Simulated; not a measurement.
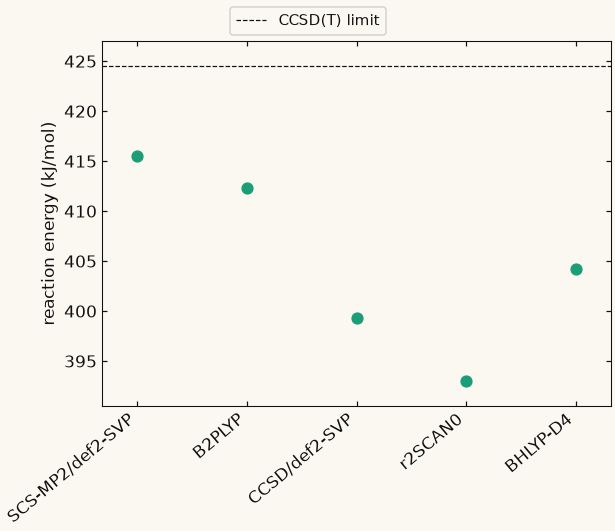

Electronic reaction energy of C₂H₆FGaS (C[CH2][Ga]([F])[SH]) → CH₂ ([CH2]) [triplet] + CH₄FGaS ([CH3][Ga]([F])[SH]) (SMILES in brackets) at several levels (functionals in def2-TZVPP unless a basis is named), isolated molecules at PBE0-D4 triple-zeta geometries, minima by their frequencies, no zero-point or thermal terms. The line is frozen-core CCSD(T) at the basis limit (MP2 extrapolated from triple and quadruple zeta, plus CCSD(T) less MP2 in a smaller set). B2PLYP holds a correlation term that converges slowly with the basis, so part of the distance to the limit is basis error. No dispersion term is added to B2PLYP and r2SCAN0. The distance of SCS-MP2/def2-SVP and CCSD/def2-SVP to the limit includes basis error. The limit lies 12.4 kJ/mol from CCSD(T)/def2-TZVPP, so the line itself is uncertain by a part of that.

Which level comes closest to the line (CCSD(T) limit), and which misses most?

Closest SCS-MP2/def2-SVP (415.5 kJ/mol), against 424.5 kJ/mol; farthest r2SCAN0 (393.0 kJ/mol).

Give the values.

| level | kJ/mol | less CCSD(T) limit |
| --- | --- | --- |
| SCS-MP2/def2-SVP | 415.5 | −9.0 |
| B2PLYP | 412.3 | −12.2 |
| CCSD/def2-SVP | 399.3 | −25.2 |
| r2SCAN0 | 393.0 | −31.5 |
| BHLYP-D4 | 404.2 | −20.3 |
| CCSD(T) limit | 424.5 | 0.0 |

Known limits of this run: no scalar relativity up to krypton; outer-core shells are correlated without core-valence functions, which makes the correlated values less sure; one conformer of each flexible molecule; other spin states of the triplet species weren't compared here.
